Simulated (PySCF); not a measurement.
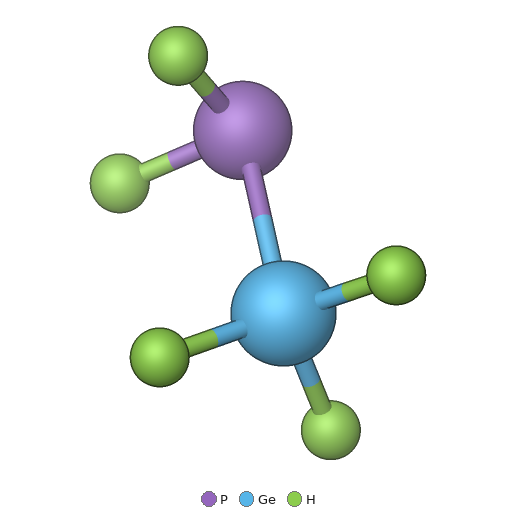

Ball-and-stick drawing of a structure. Every bond is drawn as one stick, whatever its order.

The computed structure is the end point of a PBE0-D3(BJ)/def2-SVP optimisation. No frequency run is at hand to confirm it as a minimum.

Identify the structure.

The molecule is GeH₅P. As SMILES it reads `[PH2][GeH3]`. Coordination: 1 P trigonal pyramidal; 1 Ge tetrahedral.

The PBE0-D3(BJ)/def2-SVP geometry optimisation behind this (7 atoms in its input) took 9 s (wall time) on one thread of Arm Neoverse V1, with a peak memory of 0.32 GiB. The host was shared with other jobs, which can slow a run.
